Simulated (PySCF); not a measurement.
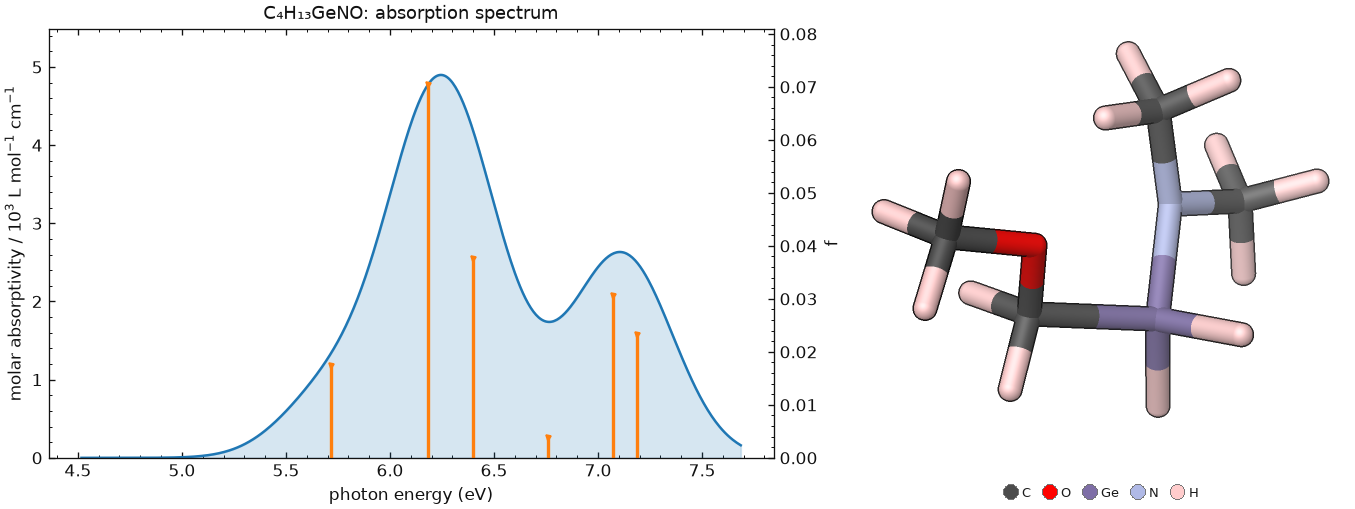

Computed absorption of C₄H₁₃GeNO, SMILES CO[CH2][GeH2][N](C)C, singlet. Vertical TDDFT excitations, CAM-B3LYP/def2-SVPD (IEF-PCM chloroform) in PySCF 2.14.0, at a PBE0-D3(BJ)/def2-SVP geometry (no frequency check). Only the first 6 singlet excitations are included; each is broadened by a Gaussian of 1/e half-width 0.33 eV. Sticks give oscillator strengths (right axis).

### Which of the computed transitions is the brightest, and what character does the calculation give it?

S2 at 6.18 eV (201 nm), f = 0.070, mixed, the largest part being HOMO → LUMO (49 %).

### Where is the lowest singlet, and is it bright?

S1 lies at 5.72 eV (217 nm) with f = 0.017, mixed, the largest part being HOMO → LUMO (38 %); it is weak.

### Does any vertical transition fall in the visible?

No singlet lies below 3.1 eV (beyond 400 nm), so at this level no vertical transition falls in the visible.

Caveats: one conformer of a flexible molecule; core orbitals are frozen in the response.

The TDDFT CAM-B3LYP/def2-SVPD run behind this (20 atoms in its input) took 77 s on one thread of Arm Neoverse V1, with a peak memory of 1.5 GiB. The host was shared, so the time is rough.
